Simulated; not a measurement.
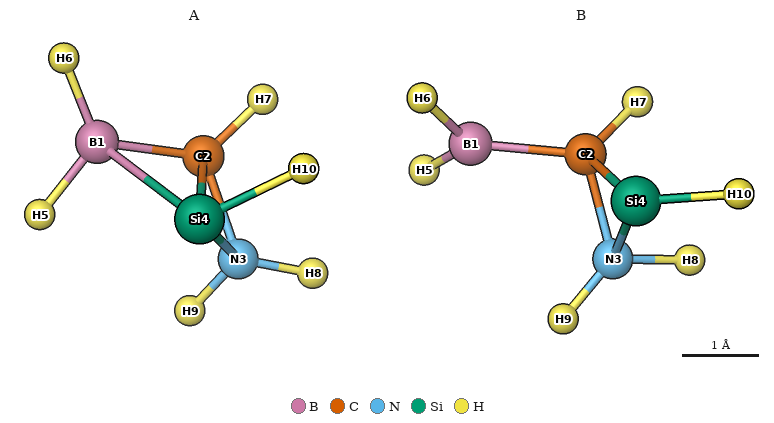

Two geometries of CH6BNSi, drawn at one scale. One is the start of a relaxation, the other its converged end. A ball-and-stick model, seen from a free direction.

Computed with an electronic-structure code, UKS LDA/def2-SVP. Set-up: collinear spin; force threshold 0.02 eV/Å; at most 50 steps.

Which of the two is the end point?

Answer. Structure A is the relaxed one. The run was meant to prepare an end point of a later path (hydrogen shift) calculation, from a guessed geometry; whether the relaxed structure still is that end point isn't judged here. The largest move after the best rigid fit is that of H5, 1.32 Å. Largest moves by element: H 1.32 Å, Si 0.70 Å, B 0.30 Å, C 0.28 Å, N 0.21 Å. Among the contacts that change: B1–Si4 2.853 → 2.215 Å, C2–Si4 1.850 → 2.057 Å, Si4–H10 1.399 → 1.540 Å, N3–Si4 1.900 → 1.984 Å. Among the angles between lasting bonds that change: B1–C2–Si4 114.8° → 75.3°, C2–Si4–H10 121.1° → 83.6°, N3–Si4–H10 112.4° → 88.5°. After 15 geometry steps the energy has fallen by 269.6 kJ/mol. The largest force component goes from 3.6 to 0.0045 eV/Å. The run took 19 s on 2 threads of Intel(R) Xeon(R) Platinum 8375C CPU @ 2.90GHz (Ice Lake) (shared host), peak memory 0.18 GiB.
